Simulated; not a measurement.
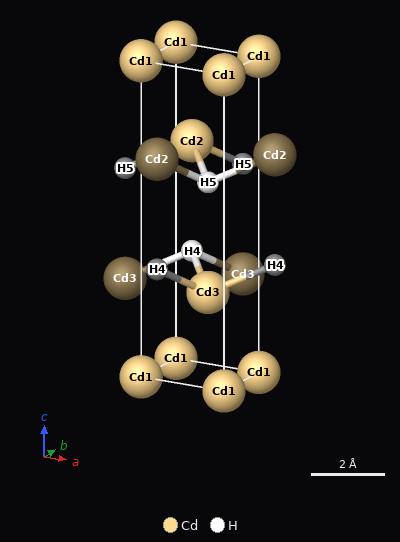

*The starting structure (ball-and-stick view of the cell of the calculation, seen slightly off an axis; neighbours outside the cell are drawn fainter; atoms are numbered from 1 in the order of the input).*

# Cd$_{3}$H$_{2}$: geometry relaxation (part 1 of 2)

System: Cd$_{3}$H$_{2}$ (P-3m1, 5 atoms in the cell).
Method: DFT, PBE, plane waves, PAW, no spin polarisation.

The structure was built on a prototype by a generator; it need not be a known phase. Figures and captions count atoms from 1; the log counts them from 0 in places.

Input
```yaml
crystal:
  lattice:
    - [3.317897194, 0.0, 0.0]
    - [-1.658948597, 2.8733832572, 0.0]
    - [0.0, 0.0, 8.7797211136]
  atoms:
    - { symbol: Cd, position: [0.0, 0.0, 0.0] }
    - { symbol: Cd, position: [0.3333333333, 0.6666666667, 0.722935519] }
    - { symbol: Cd, position: [0.6666666667, 0.3333333333, 0.277064481] }
    - { symbol: H, position: [0.3333333333, 0.6666666667, 0.374345437] }
    - { symbol: H, position: [0.6666666667, 0.3333333333, 0.625654563] }
basis:
  ecutwfc: 420
kpoints:
  mp_grid: { grid: [12, 12, 4] }
hamiltonian:
  xc: pbe
scf:
  occupations: { method: gaussian, width: 0.1 }
  lower_state_search: "off"
output:
  forces: true
  eigenvalues: true
  stress: true
relax:
  adjacent_minimum: "off"
  f_tol: 0.01
  max_steps: 80
  cell: { stress_tol: 0.05 }
```

Run on 1 thread of Arm Neoverse V2, 24 GiB of memory available, shared host.

Launched with:
```bash
dft run input.yaml --threads 1 --pin off --max-ram 2560MiB --backend cpu --events-out ev --progress --plain --runs-dir out
```

What the program printed
```
Engine: dft, aarch64-unknown-linux-gnu
Pseudopotentials: kind: paw
Pseudopotential: Cd, paw, valence charge 20, recommended cutoff 420 eV (normal), Cd.paw
Pseudopotential: H, paw, valence charge 1, recommended cutoff 420 eV (normal), H.paw
Functional definition: PBE
  parameter kappa = 0.804
  parameter beta = 0.06672455060314922
  exchange = pbe_x(kappa = kappa, mu = beta*pi^2/3)
  correlation = pbe_c(beta = beta)
Crystal: 5 atoms, lattice volume = 83.702 Å³
Basis set: ecut = 420 eV, 1685 PW (Γ), exchange–correlation on 48×48×120 points (8 copies of the dense FFT grid, shifted against one another)
Bands: 38, of which v1, the nominal top of the filled ones, is band 31 counted from 1 (30 counted from 0)
Symmetry: 12 space group operations
Space group: P-3m1 (ITA 164), of the structure as read, at distance tolerance 4.4e-5 Å
k-points: 69 of 576
Non-local potential: Cd, projectors of the file, l = 0: 3, l = 1: 2, l = 2: 2, l = 3: 1
Non-local potential: H, projectors of the file, l = 0: 2, l = 1: 1
PAW form: soft (Blöchl's): semilocal exchange-correlation on the pseudo side does not see the compensation charge
PAW one-centre angular grid: Cd, 590 points (default); XC on 64 Gauss nodes
PAW one-centre angular grid: H, 110 points (default); XC on 64 Gauss nodes
Initial density: superposition of atomic densities (neutral atoms: chi_scale 0, normalization atom), corrected by the library's trained network
Initial wavefunctions: pseudopotential atomic-orbital guess
Functional: x = pbe(κ = 0.804, μ = 0.2195149727645171), c = pbe(β = 0.06672455060314922)
SCF iter   1: F=—  HF=-24793.638896 eV  |F-HF|=—  |Δ(HF+E_count)|=         —  Δρ=3.05e-3  dr2=1.91e-2  ethr=1.77e-3  ⟨swp⟩=6.2  Hψ=9703  notcnv=0  defer=10
preconditioner: auto → LDOS  [metal: Δε(μ)=0.092 eV  Ē_g=12.384 eV  σ=0.100 eV  W_gap=0.41  n_scr=24 (ndim 8)  ℏωp=25.0 eV  f_vac=0.053  D(μ)=1.06/eV (n_scr^D=4)  β→1.0]
SCF iter   2: F=—  HF=-24793.638546 eV  |F-HF|=—  |Δ(HF+E_count)|=   3.49e-4  Δρ=2.73e-3  dr2=7.85e-3  ethr=3.09e-5  ⟨swp⟩=2.0  Hψ=4567  notcnv=0  defer=59
SCF iter   3: F=—  HF=-24793.636912 eV  |F-HF|=—  |Δ(HF+E_count)|=   1.63e-3  Δρ=9.63e-4  dr2=1.11e-3  ethr=1.27e-5  ⟨swp⟩=2.0  Hψ=4221  notcnv=0  defer=59
SCF iter   4: F=—  HF=-24793.636709 eV  |F-HF|=—  |Δ(HF+E_count)|=   2.03e-4  Δρ=1.84e-4  dr2=9.00e-5  ethr=1.80e-6  ⟨swp⟩=2.0  Hψ=3602  notcnv=0  defer=59
SCF iter   5: F=—  HF=-24793.636718 eV  |F-HF|=—  |Δ(HF+E_count)|=   8.89e-6  Δρ=5.85e-5  dr2=2.38e-6  ethr=1.45e-7  ⟨swp⟩=2.1  Hψ=3741  notcnv=0  defer=59
SCF iter   6: F=-24793.636718 eV  HF=-24793.636718 eV  |F-HF|=1.86e-8  |Δ(HF+E_count)|=   3.28e-7  Δρ=9.14e-6  dr2=4.51e-8  ethr=1.61e-10  ⟨swp⟩=7.4  Hψ=11743  notcnv=0
SCF 1 converged in 6 iterations: F = -24793.636718 eV  dr2 = 4.51e-8
  greatest PAW one-centre occupation: 1.000 electrons in one spin orbital (limit 2), on the Cd atom at site 0 (counted from 0), in its partial waves of l = 0
relax step   1: F+E_penalty+E_count = -24793.63671831 eV  Δ(F+E_penalty+E_count) = +0.000e0 eV  max|allowed force component| = 3.736e-2 eV/Å  Δτ_max = 0.0000 Å  P = -0.258 GPa  Ω = 83.702 Å³  (6 SCF iters, dr2 threshold 1.00e-7 eV, accepted)
Crystal: 5 atoms, lattice volume = 82.389 Å³
Basis set: ecut = 420 eV, 1625 PW (Γ), exchange–correlation on 48×48×120 points (8 copies of the dense FFT grid, shifted against one another)
Initial density: handed on by an earlier stage of this run
Initial wavefunctions: those handed on with the density
iter 1 solved again at ethr=6.03e-6 eV; its pass at ethr=3.10e-3 eV (dr2=3.74e-3 eV) is discarded
SCF iter   1: F=—  HF=-24793.649473 eV  |F-HF|=—  |Δ(HF+E_count)|=         —  Δρ=2.02e-3  dr2=3.70e-3  ethr=6.03e-6  ⟨swp⟩=2.4  Hψ=13103  notcnv=0
preconditioner: auto → LDOS  [metal: Δε(μ)=0.038 eV  Ē_g=12.477 eV  σ=0.100 eV  W_gap=0.21  n_scr=24 (ndim 8)  ℏωp=25.2 eV  f_vac=0.053  D(μ)=1.21/eV (n_scr^D=4)  β→1.0]
SCF iter   2: F=—  HF=-24793.648896 eV  |F-HF|=—  |Δ(HF+E_count)|=   5.77e-4  Δρ=1.03e-3  dr2=6.95e-4  ethr=5.97e-6  ⟨swp⟩=2.0  Hψ=3939  notcnv=0
SCF iter   3: F=—  HF=-24793.648827 eV  |F-HF|=—  |Δ(HF+E_count)|=   6.92e-5  Δρ=6.62e-4  dr2=2.63e-4  ethr=1.12e-6  ⟨swp⟩=2.0  Hψ=4628  notcnv=0
SCF iter   4: F=—  HF=-24793.648759 eV  |F-HF|=—  |Δ(HF+E_count)|=   6.86e-5  Δρ=1.80e-4  dr2=2.22e-5  ethr=4.25e-7  ⟨swp⟩=2.0  Hψ=3662  notcnv=0
SCF iter   5: F=—  HF=-24793.648752 eV  |F-HF|=—  |Δ(HF+E_count)|=   6.56e-6  Δρ=5.14e-5  dr2=1.78e-6  ethr=3.58e-8  ⟨swp⟩=2.0  Hψ=3888  notcnv=0
SCF iter   6: F=-24793.648751 eV  HF=-24793.648752 eV  |F-HF|=4.84e-8  |Δ(HF+E_count)|=   5.00e-7  Δρ=1.06e-5  dr2=6.81e-8  ethr=8.06e-10  ⟨swp⟩=5.3  Hψ=10280  notcnv=0
SCF 2 converged in 6 iterations: F = -24793.648751 eV  dr2 = 6.81e-8
relax step   2: F+E_penalty+E_count = -24793.64875148 eV  Δ(F+E_penalty+E_count) = -1.203e-2 eV  max|allowed force component| = 6.656e-2 eV/Å  Δτ_max = 0.0461 Å  P = +0.184 GPa  Ω = 82.389 Å³  energy of the carried Pulay correction = +7.960e-4 eV  (6 SCF iters, dr2 threshold 5.00e-7 eV, accepted)
Crystal: 5 atoms, lattice volume = 83.727 Å³
Basis set: ecut = 420 eV, 1651 PW (Γ), exchange–correlation on 48×48×120 points (8 copies of the dense FFT grid, shifted against one another)
iter 1 solved again at ethr=1.31e-5 eV; its pass at ethr=3.10e-3 eV (dr2=8.15e-3 eV) is discarded
SCF iter   1: F=—  HF=-24793.656473 eV  |F-HF|=—  |Δ(HF+E_count)|=         —  Δρ=3.94e-3  dr2=8.27e-3  ethr=1.31e-5  ⟨swp⟩=1.4  Hψ=12326  notcnv=0
preconditioner: auto → LDOS  [metal: Δε(μ)=0.084 eV  Ē_g=12.491 eV  σ=0.100 eV  W_gap=0.44  n_scr=24 (ndim 8)  ℏωp=25.0 eV  f_vac=0.082  D(μ)=1.13/eV (n_scr^D=4)  β→1.0]
SCF iter   2: F=—  HF=-24793.655735 eV  |F-HF|=—  |Δ(HF+E_count)|=   7.38e-4  Δρ=1.31e-3  dr2=2.03e-3  ethr=1.31e-5  ⟨swp⟩=2.0  Hψ=3938  notcnv=0
SCF iter   3: F=—  HF=-24793.655470 eV  |F-HF|=—  |Δ(HF+E_count)|=   2.66e-4  Δρ=6.58e-4  dr2=4.60e-4  ethr=3.27e-6  ⟨swp⟩=2.0  Hψ=4219  notcnv=0
SCF iter   4: F=—  HF=-24793.655356 eV  |F-HF|=—  |Δ(HF+E_count)|=   1.14e-4  Δρ=1.87e-4  dr2=3.16e-5  ethr=7.43e-7  ⟨swp⟩=2.0  Hψ=3821  notcnv=0
SCF iter   5: F=—  HF=-24793.655395 eV  |F-HF|=—  |Δ(HF+E_count)|=   3.88e-5  Δρ=1.07e-4  dr2=7.40e-6  ethr=5.09e-8  ⟨swp⟩=2.0  Hψ=3936  notcnv=0
SCF iter   6: F=-24793.655392 eV  HF=-24793.655392 eV  |F-HF|=9.07e-8  |Δ(HF+E_count)|=   2.37e-6  Δρ=1.40e-5  dr2=1.40e-7  ethr=4.47e-10  ⟨swp⟩=3.6  Hψ=11126  notcnv=0
the search or the solves at the SCF's close seem to have found levels that the self-consistency loop had missed (the run counts 1). By its estimate they hold under 1e-12 electrons; where the run keeps them, the occupations were computed again with them
SCF 3 converged in 6 iterations: F = -24793.655392 eV  dr2 = 1.40e-7
relax step   3: F+E_penalty+E_count = -24793.65539206 eV  Δ(F+E_penalty+E_count) = -6.641e-3 eV  max|allowed force component| = 1.125e-2 eV/Å  Δτ_max = 0.0737 Å  P = +0.250 GPa  Ω = 83.727 Å³  energy of the carried Pulay correction = -1.493e-5 eV  (6 SCF iters, dr2 threshold 2.77e-7 eV, accepted)
Crystal: 5 atoms, lattice volume = 85.289 Å³
Basis set: ecut = 420 eV, 1675 PW (Γ), exchange–correlation on 48×48×120 points (8 copies of the dense FFT grid, shifted against one another)
iter 1 solved again at ethr=1.21e-5 eV; its pass at ethr=3.10e-3 eV (dr2=7.52e-3 eV) is discarded
SCF iter   1: F=—  HF=-24793.658497 eV  |F-HF|=—  |Δ(HF+E_count)|=         —  Δρ=3.78e-3  dr2=7.64e-3  ethr=1.21e-5  ⟨swp⟩=1.6  Hψ=12259  notcnv=0
preconditioner: auto → LDOS  [metal: Δε(μ)=0.057 eV  Ē_g=12.473 eV  σ=0.100 eV  W_gap=0.29  n_scr=24 (ndim 8)  ℏωp=24.8 eV  f_vac=0.109  D(μ)=1.15/eV (n_scr^D=4)  β→1.0]
SCF iter   2: F=—  HF=-24793.658136 eV  |F-HF|=—  |Δ(HF+E_count)|=   3.61e-4  Δρ=1.42e-3  dr2=2.42e-3  ethr=1.21e-5  ⟨swp⟩=2.0  Hψ=3939  notcnv=0
SCF iter   3: F=—  HF=-24793.657725 eV  |F-HF|=—  |Δ(HF+E_count)|=   4.11e-4  Δρ=6.48e-4  dr2=4.22e-4  ethr=3.91e-6  ⟨swp⟩=2.0  Hψ=4204  notcnv=0
SCF iter   4: F=—  HF=-24793.657745 eV  |F-HF|=—  |Δ(HF+E_count)|=   2.01e-5  Δρ=1.73e-4  dr2=2.95e-5  ethr=6.80e-7  ⟨swp⟩=2.0  Hψ=3904  notcnv=0
SCF iter   5: F=—  HF=-24793.657739 eV  |F-HF|=—  |Δ(HF+E_count)|=   5.33e-6  Δρ=8.85e-5  dr2=5.54e-6  ethr=4.76e-8  ⟨swp⟩=2.1  Hψ=3983  notcnv=0
SCF iter   6: F=-24793.657738 eV  HF=-24793.657738 eV  |F-HF|=9.06e-8  |Δ(HF+E_count)|=   1.49e-6  Δρ=1.37e-5  dr2=1.35e-7  ethr=8.01e-10  ⟨swp⟩=3.3  Hψ=11120  notcnv=0
SCF 4 converged in 6 iterations: F = -24793.657738 eV  dr2 = 1.35e-7
relax step   4: F+E_penalty+E_count = -24793.65773782 eV  Δ(F+E_penalty+E_count) = -2.346e-3 eV  max|allowed force component| = 7.138e-3 eV/Å  Δτ_max = 0.0623 Å  P = +0.183 GPa  Ω = 85.289 Å³  energy of the carried Pulay correction = -9.451e-4 eV  (6 SCF iters, dr2 threshold 4.96e-7 eV, accepted)
Crystal: 5 atoms, lattice volume = 86.116 Å³
Basis set: ecut = 420 eV, 1735 PW (Γ), exchange–correlation on 48×48×120 points (8 copies of the dense FFT grid, shifted against one another)
iter 1 solved again at ethr=1.10e-6 eV; its pass at ethr=3.10e-3 eV (dr2=6.85e-4 eV) is discarded
SCF iter   1: F=—  HF=-24793.657696 eV  |F-HF|=—  |Δ(HF+E_count)|=         —  Δρ=1.08e-3  dr2=7.01e-4  ethr=1.10e-6  ⟨swp⟩=2.0  Hψ=11921  notcnv=0
preconditioner: auto → LDOS  [metal: Δε(μ)=0.049 eV  Ē_g=12.437 eV  σ=0.100 eV  W_gap=0.26  n_scr=24 (ndim 8)  ℏωp=24.7 eV  f_vac=0.114  D(μ)=1.17/eV (n_scr^D=4)  β→1.0]
SCF iter   2: F=—  HF=-24793.657662 eV  |F-HF|=—  |Δ(HF+E_count)|=   3.36e-5  Δρ=5.47e-4  dr2=3.16e-4  ethr=1.10e-6  ⟨swp⟩=2.0  Hψ=3939  notcnv=0
SCF iter   3: F=—  HF=-24793.657599 eV  |F-HF|=—  |Δ(HF+E_count)|=   6.33e-5  Δρ=2.39e-4  dr2=4.29e-5  ethr=5.09e-7  ⟨swp⟩=2.0  Hψ=4111  notcnv=0
SCF iter   4: F=—  HF=-24793.657730 eV  |F-HF|=—  |Δ(HF+E_count)|=   1.31e-4  Δρ=5.87e-5  dr2=3.45e-6  ethr=6.91e-8  ⟨swp⟩=2.0  Hψ=4117  notcnv=0
SCF iter   5: F=—  HF=-24793.657729 eV  |F-HF|=—  |Δ(HF+E_count)|=   8.08e-7  Δρ=1.55e-5  dr2=2.04e-7  ethr=5.56e-9  ⟨swp⟩=2.1  Hψ=3917  notcnv=0
SCF iter   6: F=-24793.657729 eV  HF=-24793.657729 eV  |F-HF|=6.11e-9  |Δ(HF+E_count)|=   1.63e-8  Δρ=3.69e-6  dr2=1.13e-8  ethr=2.19e-10  ⟨swp⟩=4.9  Hψ=9101  notcnv=0
SCF 5 converged in 6 iterations: F = -24793.657729 eV  dr2 = 1.13e-8
relax step   5: F+E_penalty+E_count = -24793.65772933 eV  Δ(F+E_penalty+E_count) = +8.498e-6 eV  max|allowed force component| = 9.949e-3 eV/Å  Δτ_max = 0.0158 Å  P = -0.053 GPa  Ω = 86.116 Å³  energy of the carried Pulay correction = -1.431e-3 eV  (6 SCF iters, dr2 threshold 1.36e-7 eV, accepted)
Crystal: 5 atoms, lattice volume = 86.441 Å³
iter 1 solved again at ethr=8.69e-7 eV; its pass at ethr=3.10e-3 eV (dr2=5.39e-4 eV) is discarded
SCF iter   1: F=—  HF=-24793.657642 eV  |F-HF|=—  |Δ(HF+E_count)|=         —  Δρ=9.83e-4  dr2=5.38e-4  ethr=8.69e-7  ⟨swp⟩=2.3  Hψ=11871  notcnv=0
preconditioner: auto → LDOS  [metal: Δε(μ)=0.056 eV  Ē_g=12.433 eV  σ=0.100 eV  W_gap=0.30  n_scr=24 (ndim 8)  ℏωp=24.6 eV  f_vac=0.118  D(μ)=1.20/eV (n_scr^D=4)  β→1.0]
SCF iter   2: F=—  HF=-24793.657598 eV  |F-HF|=—  |Δ(HF+E_count)|=   4.39e-5  Δρ=3.48e-4  dr2=1.50e-4  ethr=8.68e-7  ⟨swp⟩=2.0  Hψ=3938  notcnv=0
SCF iter   3: F=—  HF=-24793.657578 eV  |F-HF|=—  |Δ(HF+E_count)|=   2.03e-5  Δρ=1.68e-4  dr2=2.80e-5  ethr=2.41e-7  ⟨swp⟩=2.0  Hψ=4258  notcnv=0
SCF iter   4: F=—  HF=-24793.657655 eV  |F-HF|=—  |Δ(HF+E_count)|=   7.76e-5  Δρ=4.50e-5  dr2=1.88e-6  ethr=4.52e-8  ⟨swp⟩=2.0  Hψ=3905  notcnv=0
SCF iter   5: F=—  HF=-24793.657692 eV  |F-HF|=—  |Δ(HF+E_count)|=   3.68e-5  Δρ=2.50e-5  dr2=4.38e-7  ethr=3.04e-9  ⟨swp⟩=2.0  Hψ=4104  notcnv=0
SCF iter   6: F=-24793.657692 eV  HF=-24793.657692 eV  |F-HF|=4.93e-9  |Δ(HF+E_count)|=   1.31e-7  Δρ=3.39e-6  dr2=7.89e-9  ethr=1.64e-11  ⟨swp⟩=3.6  Hψ=11203  notcnv=0
SCF 6 converged in 6 iterations: F = -24793.657692 eV  dr2 = 7.89e-9
relax step   6: F+E_penalty+E_count = -24793.65769218 eV  Δ(F+E_penalty+E_count) = +3.714e-5 eV  max|allowed force component| = 2.290e-3 eV/Å  Δτ_max = 0.0169 Å  P = -0.007 GPa  Ω = 86.441 Å³  energy of the carried Pulay correction = -1.621e-3 eV  (6 SCF iters, dr2 threshold 1.01e-8 eV, accepted)
Basis set: ecut = 420 eV, 1735 PW (Γ), exchange–correlation on 48×48×128 points (8 copies of the dense FFT grid, shifted against one another)
Initial wavefunctions: pseudopotential atomic-orbital guess (no wavefunctions were taken with the density)
iter 1 solved again at ethr=2.14e-8 eV; its pass at ethr=3.10e-3 eV (dr2=1.33e-5 eV) is discarded
SCF iter   1: F=—  HF=-24793.659226 eV  |F-HF|=—  |Δ(HF+E_count)|=         —  Δρ=2.09e-4  dr2=3.63e-6  ethr=2.14e-8  ⟨swp⟩=3.6  Hψ=16460  notcnv=0
preconditioner: auto → LDOS  [metal: Δε(μ)=0.057 eV  Ē_g=12.430 eV  σ=0.100 eV  W_gap=0.31  n_scr=24 (ndim 8)  ℏωp=24.6 eV  f_vac=0.117  D(μ)=1.19/eV (n_scr^D=4)  β→1.0]
SCF iter   2: F=—  HF=-24793.659528 eV  |F-HF|=—  |Δ(HF+E_count)|=   3.03e-4  Δρ=2.50e-5  dr2=2.96e-7  ethr=5.85e-9  ⟨swp⟩=2.1  Hψ=4448  notcnv=0
SCF iter   3: F=—  HF=-24793.659528 eV  |F-HF|=—  |Δ(HF+E_count)|=   1.47e-8  Δρ=1.81e-5  dr2=2.08e-7  ethr=4.77e-10  ⟨swp⟩=2.0  Hψ=4767  notcnv=0
SCF iter   4: F=—  HF=-24793.659528 eV  |F-HF|=—  |Δ(HF+E_count)|=   5.01e-8  Δρ=6.44e-6  dr2=2.78e-8  ethr=3.36e-10  ⟨swp⟩=2.0  Hψ=3515  notcnv=0
SCF iter   5: F=—  HF=-24793.659528 eV  |F-HF|=—  |Δ(HF+E_count)|=   8.95e-9  Δρ=1.75e-6  dr2=1.76e-9  ethr=4.48e-11  ⟨swp⟩=2.0  Hψ=3744  notcnv=0
SCF iter   6: F=-24793.659528 eV  HF=-24793.659528 eV  |F-HF|=3.64e-11  |Δ(HF+E_count)|=  7.35e-10  Δρ=2.22e-7  dr2=2.69e-11  ethr=1.00e-12  ⟨swp⟩=2.6  Hψ=10716  notcnv=0
SCF 7 converged in 6 iterations: F = -24793.659528 eV  dr2 = 2.69e-11
relax step   7: F+E_penalty+E_count = -24793.65952827 eV  Δ(F+E_penalty+E_count) = -1.836e-3 eV  max|allowed force component| = 2.300e-3 eV/Å  Δτ_max = 0.0000 Å  P = -0.004 GPa  Ω = 86.441 Å³  stress off target by 1.18e-2 GPa  SCF on the basis re-selected at this cell (its energy is not comparable with the rows above)  (6 SCF iters)
```

Run time: the run behind this (5 atoms in its input) took 67 s on one thread of Arm Neoverse V2. The machine was shared, so the time is rough. The program was a development build.
